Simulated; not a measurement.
# Density-of-states calculation, with input and output: Al2TlSe4Br (charge −1)

- system: Al2TlSe4Br (defect cell, 8 atoms in the cell, total charge −1)
- method: DFT with PBE, PAW plane waves, spin-polarised

The structure is a cell with a generated defect. Figures and captions count atoms from 1; the log counts them from 0 in places.

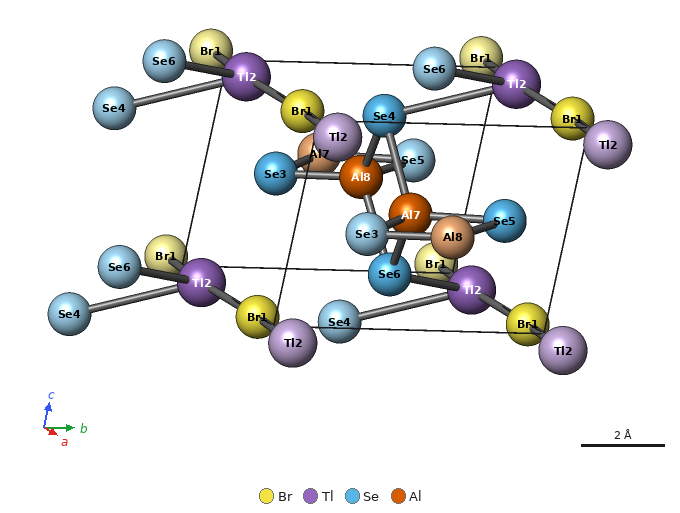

**Figure 1.** The structure as given in the input (ball-and-stick view of the reduced cell, seen slightly off an axis; neighbours outside the cell are drawn fainter; atoms are numbered from 1 in the order of the input).

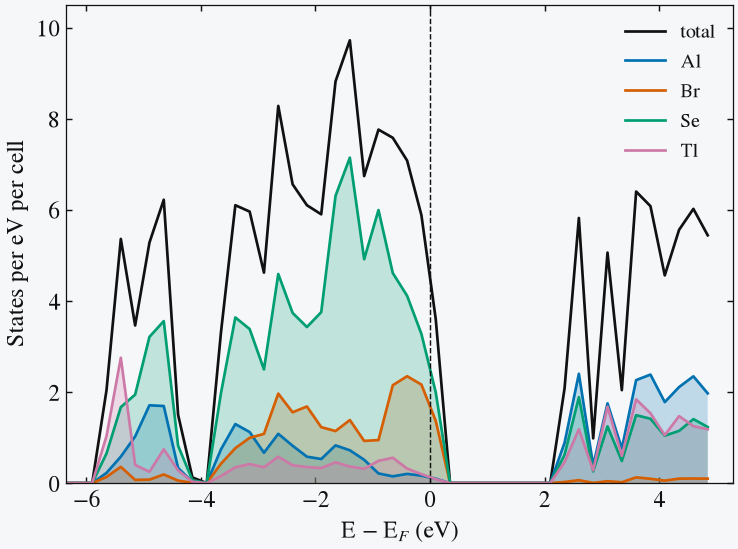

**Figure 2.** Density of states (projected on Löwdin-orthogonalised atomic shells), with energies from the Fermi level. There are states at the Fermi level: a metal at this level of theory.

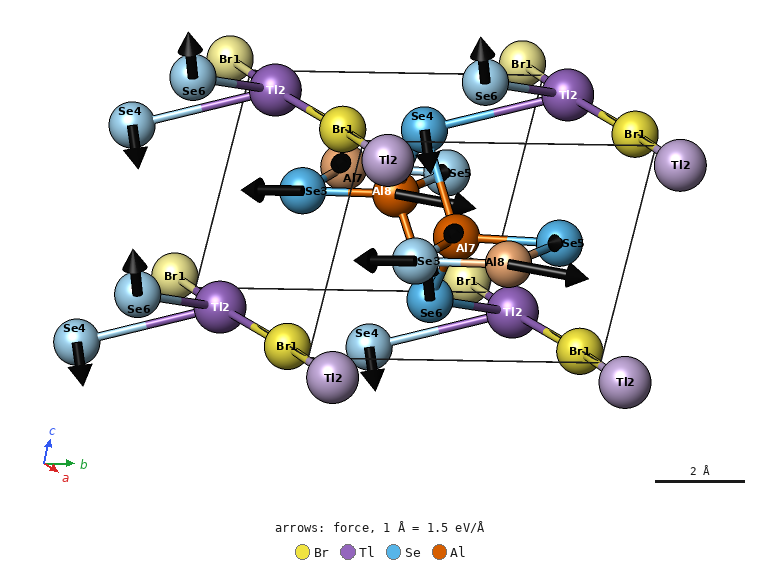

**Figure 3.** Forces on the atoms as black arrows (ball-and-stick view of the reduced cell, seen slightly off an axis; neighbours outside the cell are drawn fainter; atoms are numbered from 1 in the order of the input); the smallest are left out. The largest act on Al8 (2.85 eV/Å); Se3 (2.36 eV/Å); Se6 (1.74 eV/Å); Se4 (1.54 eV/Å), among others. The geometry is not a stationary point of this energy.

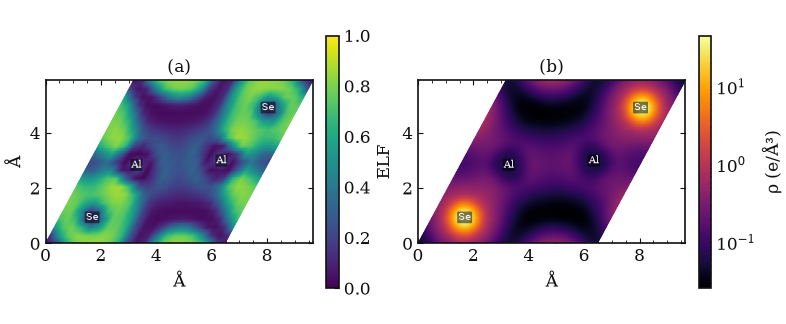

**Figure 4.** (a) electron localisation function; (b) valence pseudo-density on the plane of lattice vectors 1 and 2 of the input at fractional height 0.498 along vector 3, interpolated from points about 0.3 Å apart. The plane passes within 0.2 Å of Se and Al sites. The density in this plane falls to 0.026 e/Å³ at its lowest. The fields are smooth PAW fields, not the true ones close to the nuclei.

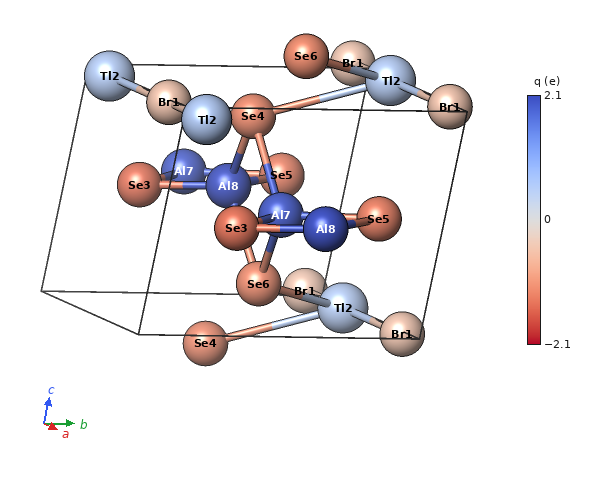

**Figure 5.** Bader charges, as the colour of each atom (ball-and-stick view of the reduced cell, seen slightly off an axis; bonded neighbours outside the cell are drawn too; atoms are numbered from 1 in the order of the input). By element: Br −0.49, Tl +0.53, Se −1.39 to −1.17 and Al +1.94 to +2.05 e.

The input that produced these results follows, with the program's output.

**Input**
```yaml
crystal:
  lattice:
    - [-0.073689, -0.03005, 6.472288]
    - [4.143601, -4.166621, 3.208094]
    - [4.187079, 4.13641, -3.302824]
  atoms:
    - { symbol: Br, position: [0.211059, 0.02241, 0.976391] }
    - { symbol: Tl, position: [0.747691, 0.001855, 0.021418] }
    - { symbol: Se, position: [0.627269, 0.495496, 0.792926] }
    - { symbol: Se, position: [0.181504, 0.159923, 0.497661] }
    - { symbol: Se, position: [0.335234, 0.506167, 0.170631] }
    - { symbol: Se, position: [0.831927, 0.832893, 0.478529] }
    - { symbol: Al, position: [0.730908, 0.508892, 0.494252] }
    - { symbol: Al, position: [0.269906, 0.481714, 0.502225] }
kpoints:
  mp_grid: { grid: [4, 3, 3], shift: [0.5, 0.0, 0.0] }
magnetization:
  spin_polarized: true
scf:
  occupations: { method: fermi_dirac }
  lower_state_search: "off"
  max_iter: 200
hamiltonian:
  pseudopotentials: { kind: paw }
  xc: pbe
total_charge: -1
basis:
  ecutwfc: 420
  fft_grid_basis: typed
output:
  forces: true
  stress: true
  eigenvalues: true
  bader: true
  populations: true
  elf: true
  write_potential: true
  volumetric_format: npy
  dos:
    e_range: [-12, 8]
    de: 0.05
    projected: { site_lists: { Al: [Al], Br: [Br], Se: [Se], Tl: [Tl] } }
checkpoint:
  read: saved_state
```

**The program's output**
```
Warning: checkpoint.read: basis.xc_grid differs: saved 1, current 2 (points along each axis for each point of the dense box; where the key is left out runs that use forces, runs that use the stress, dielectric runs by a finite field, finite-displacement phonons, runs of phonons.displacement_patterns under a GGA or a meta-GGA, phonons by method: dfpt, dielectric runs by the response, runs on support functions, runs on PAW files under a meta-GGA or a hybrid on one, runs at kind: all_electron or under a hybrid on a GGA, runs under a text's formulas of a gradient, and runs on PAW files that evaluate rPW86 or Becke's exchange or LYP's correlation can take a finer level, which can go by the root key accuracy; a number is taken as typed: the saved number, typed, holds this deck to the state's level, where the deck is accepted there); the SCF iterates at this deck's level from the saved density; a trajectory continued from that state goes on on another energy surface; basis.xc_grid: 1, typed and accepted, keeps it on the saved one
Engine: dft, x86_64-unknown-linux-gnu
Pseudopotentials: kind: paw
Pseudopotential: Br, paw, valence charge 7, recommended cutoff 420 eV (normal), Br.paw
Pseudopotential: Tl, paw, valence charge 13, recommended cutoff 420 eV (normal), Tl.paw
Pseudopotential: Se, paw, valence charge 16, recommended cutoff 420 eV (normal), Se.paw
Pseudopotential: Al, paw, valence charge 3, recommended cutoff 420 eV (normal), Al.paw
Functional definition: PBE
  parameter kappa = 0.804
  parameter beta = 0.06672455060314922
  exchange = pbe_x(kappa = kappa, mu = beta*pi^2/3)
  correlation = pbe_c(beta = beta)
Crystal: 8 atoms, lattice volume = 222.997 Å³
Basis set: ecut = 420 eV, 4349 PW (Γ), exchange–correlation on 90×90×96 points (8 copies of the dense FFT grid, shifted against one another)
Bands: 55, of which v1, the nominal top of the filled ones, is band 46 counted from 1 (45 counted from 0)
Symmetry: 1 space group operations
Space group: P1 (ITA 1), of the structure as read, at distance tolerance 6.1e-5 Å
k-points: 18 of 36 (time reversal used)
Non-local potential: Br, projectors of the file, l = 0: 2, l = 1: 2, l = 2: 2
Non-local potential: Tl, projectors of the file, l = 0: 2, l = 1: 2, l = 2: 2, l = 3: 1
Non-local potential: Se, projectors of the file, l = 0: 2, l = 1: 2, l = 2: 3, l = 3: 1
Non-local potential: Al, projectors of the file, l = 0: 2, l = 1: 2, l = 2: 1
PAW form: soft (Blöchl's): semilocal exchange-correlation on the pseudo side does not see the compensation charge
PAW one-centre angular grid: Br, 110 points (default); XC on 64 Gauss nodes
PAW one-centre angular grid: Tl, 590 points (default); XC on 64 Gauss nodes
PAW one-centre angular grid: Se, 590 points (default); XC on 64 Gauss nodes
PAW one-centre angular grid: Al, 110 points (default); XC on 64 Gauss nodes
Initial density: read from a saved state, or passed on in memory by an earlier SCF of this step, an earlier step, the calling program or the single point that the run made first
Initial wavefunctions: pseudopotential atomic-orbital guess
Functional: x = pbe(κ = 0.804, μ = 0.2195149727645171), c = pbe(β = 0.06672455060314922)
iter 1 solved again at ethr=6.81e-7 eV; its pass at ethr=3.10e-3 eV (dr2=6.19e-4 eV) is discarded
SCF iter   1: F=—  HF=-37176.962113 eV  |F-HF|=—  |Δ(HF+E_count)|=         —  Δρ=4.80e-4 (↑4.80e-4 ↓4.80e-4)  dr2=4.19e-4  dr2_m=0.00e0  M=0.000 μB ∫|m|=0.000 μB  β_m=0.30  ethr=6.81e-7  ⟨swp⟩=3.0  Hψ=6381  notcnv=0
preconditioner: auto → Kerker (q_TF=auto, 2.350 Å⁻¹)  [metal: Δε(μ)=0.052 eV  Ē_g=10.044 eV  σ=0.100 eV  W_gap=0.13  n_scr=46 (ndim 8)  ℏωp=17.8 eV  f_vac=0.004  D(μ)=4.33/eV (n_scr^D=16)]
spin=Collinear: Kerker preconditioning applied to the charge; magnetization (m = ρ↑ − ρ↓) channel mixes plain (no charge-response kernel on spin).
SCF iter   2: F=—  HF=-37176.964418 eV  |F-HF|=—  |Δ(HF+E_count)|=   2.30e-3  Δρ=3.44e-4 (↑3.44e-4 ↓3.44e-4)  dr2=2.52e-4  dr2_m=0.00e0  M=0.000 μB ∫|m|=0.000 μB  β_m=0.65  ethr=4.61e-7  ⟨swp⟩=1.0  Hψ=990  notcnv=0
SCF iter   3: F=—  HF=-37176.966777 eV  |F-HF|=—  |Δ(HF+E_count)|=   2.36e-3  Δρ=3.94e-5 (↑3.94e-5 ↓3.94e-5)  dr2=1.74e-5  dr2_m=0.00e0  M=0.000 μB ∫|m|=0.000 μB  β_m=0.80  ethr=2.77e-7  ⟨swp⟩=2.1  Hψ=1443  notcnv=0
SCF iter   4: F=—  HF=-37176.966765 eV  |F-HF|=—  |Δ(HF+E_count)|=   1.20e-5  Δρ=1.97e-5 (↑1.97e-5 ↓1.97e-5)  dr2=3.98e-6  dr2_m=0.00e0  M=0.000 μB ∫|m|=0.000 μB  β_m=0.80  ethr=1.91e-8  ⟨swp⟩=2.0  Hψ=1719  notcnv=0
SCF iter   5: F=—  HF=-37176.966770 eV  |F-HF|=—  |Δ(HF+E_count)|=   4.84e-6  Δρ=5.69e-6 (↑5.69e-6 ↓5.69e-6)  dr2=5.29e-7  dr2_m=0.00e0  M=0.000 μB ∫|m|=0.000 μB  β_m=0.90  ethr=4.38e-9  ⟨swp⟩=2.0  Hψ=1721  notcnv=0
SCF iter   6: F=—  HF=-37176.966771 eV  |F-HF|=—  |Δ(HF+E_count)|=   3.85e-7  Δρ=2.41e-6 (↑2.41e-6 ↓2.41e-6)  dr2=1.10e-7  dr2_m=0.00e0  M=0.000 μB ∫|m|=0.000 μB  β_m=0.92  ethr=1.10e-10  ⟨swp⟩=9.9  Hψ=7089  notcnv=0
SCF iter   7: F=-37176.966771 eV  HF=-37176.966771 eV  |F-HF|=2.10e-8  |Δ(HF+E_count)|=   3.47e-8  Δρ=1.14e-6 (↑1.14e-6 ↓1.14e-6)  dr2=2.89e-8  dr2_m=0.00e0  M=0.000 μB ∫|m|=0.000 μB  ethr=1.10e-10  ⟨swp⟩=8.7  Hψ=6600  notcnv=0
SCF 1 converged in 7 iterations: F = -37176.966771 eV  dr2 = 2.89e-8
  greatest PAW one-centre occupation: 1.000 electrons in one spin orbital (limit 2), on the Se atom at site 2 (counted from 0), in its partial waves of l = 2
SCF converged after 7 iterations
Magnetization: 0.0000 μB (45.5000 up, 45.5000 down)
Absolute magnetization: 0.0000 μB (∫|ρ↑−ρ↓|)
Spin contamination: 0.0000 ħ² per cell (⟨S²⟩ above its minimum at these occupations)
Per-site moments (μB) at R_I (Å): [(0.0, 1.3320959763567584), (0.0, 1.3320959763567584), (0.0, 0.903341405417108), (0.0, 1.0181617195512094), (0.0, 0.9909125287345152), (0.0, 1.0651415205931343), (0.0, 0.9909125287345152), (0.0, 0.903341405417108)]
Free energy (F): -37176.966771 eV
Harris-Foulkes:  -37176.966771 eV  (|F-HF|=2.10e-8)
Internal energy: -37176.825248 eV  (E = F + TS)
E sigma→0 (E₀):  -37176.896009 eV
Entropy (-TS):   -0.141522 eV (-17.690 meV/atom)
Fermi energy:    5.291550 eV
--- Per-component energies (eV) ---
  E_band       = -1691.360013
  E_kinetic    = 991.942341
  E_local      = -12161.171824  (includes V_loc(G=0)·N_el)
  E_nonlocal   = -1974.857158
  E_hartree    = 5783.716504
  E_xc         = -998.302229
  E_vxc        = -704.518547  (∫ρ·V_xc dr)
  E_paw        = -20987.373001  (= ΣΔE_a)
  E_vpaw       = 589.809898  (= ΣTr[D̂ρ^β])
  E_aug_tail   = -0.002340  (compensation charges beyond the density's cutoff)
  E_ewald      = -7830.777540
  E_smearing   = -0.141522  (= −TS)
  E_closure    = 0.000000  (closes the sum)
  E_deformation_potential = -11.456352  (in the stress; not in F)
  Σ components = -37176.966771   (vs F -37176.966771, Δ=0.00e0)
--- Forces (eV/Å), atoms counted from 1 ---
  atom   1  Br    -0.02200759     0.16268604     0.09216471
  atom   2  Tl    -0.07556988    -0.07531121    -0.03854286
  atom   3  Se     1.24359385     0.88957926     1.80294638
  atom   4  Se     1.02116505    -1.03769095    -0.48925424
  atom   5  Se     0.30625168     0.47901720    -0.24173773
  atom   6  Se    -1.01431987     1.39178790    -0.22345546
  atom   7  Al    -0.13572138    -0.01745334     0.87390164
  atom   8  Al    -1.32340064    -1.79262170    -1.77601234
  max |Σ_I F_I| component: 1.01e-5 eV/Å
--- Stress (GPa, compression-positive) ---
       -0.332341       2.529366       2.288676
        2.529375      -0.629942       1.573375
        2.288675       1.573360      -2.505361
  P = ⅓ Tr σ = -1.1559 GPa (-11.559 kbar)
--- Band table (eV; the first three rows and the last of 36) ---
  k-point 0 ↑: bands = ["-41.5080", "-41.5055", "-41.4928", "-41.4840", "-41.4781", "-41.4739", "-41.4682", "-41.4680", "-41.4633", "-41.4491", "-41.4375", "-41.4266", "-41.4250", "-41.4210", "-41.4169", "-41.4070", "-41.4048", "-41.3820", "-41.3630", "-41.3590", "-8.5522", "-7.5374", "-6.7705", "-6.5972", "-6.3830", "-5.1795", "-5.1464", "-5.1048", "-5.0782", "-5.0665", "0.0647", "0.4130", "1.1490", "1.5550", "1.7831", "2.0784", "2.2558", "2.4659", "2.7004", "3.7642", "3.8720", "4.2542", "4.4123", "5.0221", "5.3366", "5.4175", "7.9955", "8.9099", "9.1118", "9.4223", "10.0856", "10.6885", "11.0688", "11.2134", "11.5978"]
  k-point 1 ↑: bands = ["-41.5080", "-41.5055", "-41.4928", "-41.4840", "-41.4781", "-41.4739", "-41.4682", "-41.4680", "-41.4633", "-41.4491", "-41.4375", "-41.4266", "-41.4250", "-41.4210", "-41.4169", "-41.4070", "-41.4048", "-41.3820", "-41.3630", "-41.3590", "-8.4783", "-7.5226", "-6.8471", "-6.6672", "-6.3745", "-5.1666", "-5.1572", "-5.1176", "-5.0998", "-5.0744", "0.0688", "0.1919", "0.6999", "1.7547", "2.0605", "2.4590", "2.6445", "2.8863", "3.4071", "3.6894", "3.8471", "4.1196", "4.4803", "4.6404", "4.8007", "5.1328", "7.6200", "8.5151", "9.0177", "9.4345", "9.7592", "10.1319", "10.4579", "10.9915", "11.0256"]
  k-point 2 ↑: bands = ["-41.5080", "-41.5055", "-41.4928", "-41.4840", "-41.4781", "-41.4739", "-41.4682", "-41.4680", "-41.4633", "-41.4491", "-41.4375", "-41.4266", "-41.4250", "-41.4210", "-41.4169", "-41.4070", "-41.4048", "-41.3820", "-41.3630", "-41.3590", "-8.5094", "-7.5186", "-6.8137", "-6.6610", "-6.3743", "-5.1706", "-5.1558", "-5.1087", "-5.0910", "-5.0723", "0.0324", "0.3440", "0.8986", "1.6838", "2.0259", "2.3193", "2.4950", "2.6291", "3.1009", "3.5330", "3.8825", "4.1458", "4.4596", "4.6567", "5.1569", "5.2666", "7.9023", "8.3963", "9.3469", "9.4637", "9.8515", "10.4638", "10.7423", "10.8963", "11.1665"]
  k-point 17 ↓: bands = ["-41.5080", "-41.5055", "-41.4928", "-41.4840", "-41.4781", "-41.4739", "-41.4682", "-41.4680", "-41.4633", "-41.4491", "-41.4375", "-41.4266", "-41.4250", "-41.4210", "-41.4169", "-41.4070", "-41.4048", "-41.3820", "-41.3630", "-41.3590", "-8.4472", "-7.4617", "-6.8219", "-6.6520", "-6.5382", "-5.1660", "-5.1601", "-5.1260", "-5.1168", "-5.0909", "-0.1612", "0.3360", "0.5088", "2.0302", "2.1771", "2.3624", "2.9441", "3.2051", "3.4735", "3.6915", "3.8559", "3.9740", "4.3914", "4.7399", "4.9003", "5.2272", "7.6188", "8.4483", "8.9419", "9.1406", "9.5308", "9.9926", "10.1549", "10.4932", "10.6807"]
--- Löwdin populations: 8 sites ---
  site symbol       q [e]    m [muB]
     0     Br      7.2570     0.0000
     1     Tl     12.9922     0.0000
     2     Se     16.3348     0.0000
     3     Se     16.3095     0.0000
     4     Se     16.3364     0.0000
     5     Se     16.3148     0.0000
     6     Al      2.5763     0.0000
     7     Al      2.5576     0.0000
  spilling = 0.003533 (of n_electrons = 91.000000)
--- Bader charges: 8 sites ---
  site symbol  charge [e]  shift [e]    m [muB]
     0     Br     -0.4877     0.0000     0.0000
     1     Tl      0.5346     0.0000     0.0000
     2     Se     -1.3893     0.0001     0.0000
     3     Se     -1.1815     0.0009     0.0000
     4     Se     -1.2933     0.0004     0.0000
     5     Se     -1.1695     0.0008     0.0000
     6     Al      1.9409     0.0014     0.0000
     7     Al      2.0457     0.0007     0.0000
  estimated error of the sums over rays = 5.4e-4 e
```

**Results in brief**

```tsv
quantity	value
outcome	converged
electrons treated	91
free energy	−37176.9668 eV
Fermi energy	5.292 eV
net moment of the cell	0.00 μB
integrated absolute moment	0.00 μB
pressure	−1.16 GPa
electronic character	metal
largest force (length of the vector)	2.849 eV/Å
hardware	1 thread of an x86-64 CPU, shared host
wall time	1.8 min
peak memory	0.66 GiB
```

**Remarks**

Warnings of the run: spin is on but no starting moments are given. Spin–orbit coupling is left out, which matters for Tl. The cell carries a charge of -1 e on a uniform background.
